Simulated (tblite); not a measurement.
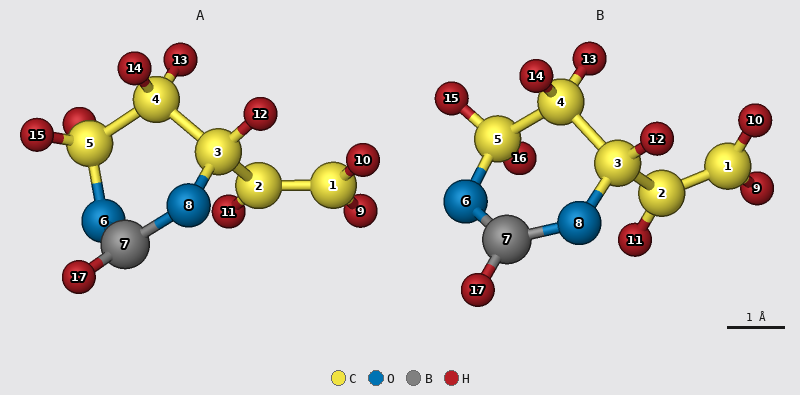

Two geometries of C₅H₉BO₂, drawn at one scale. One is the start of a relaxation, the other its converged end. Style: ball-and-stick. Shown at a tilt.

The calculation used tblite, GFN2-xTB geometry optimisation, gas phase. 

Which of the two is the end point?

Structure B is the relaxed one. The atom that moves furthest after the best rigid fit is H15 (1.13 Å). By element the largest moves are H 1.13 Å, O 0.97 Å, C 0.45 Å, B 0.39 Å. Among the contacts that change: B7–O8 1.456 → 1.351 Å, O6–B7 1.445 → 1.351 Å, C3–O8 1.374 → 1.417 Å, C3–H12 1.139 → 1.099 Å. Among the angles between lasting bonds that change: C5–O6–B7 108.1° → 119.8°, C3–O8–B7 110.9° → 119.9°, H9–C1–H10 124.5° → 116.4°. Groups turn about C5–O6 by about 75°, O6–B7 by about 65°, C4–C5 by about 55°. Over 114 geometry steps the energy falls by 128.9 kJ/mol. Cost: 0.68 s on 1 thread of Arm Neoverse V1 (shared host).
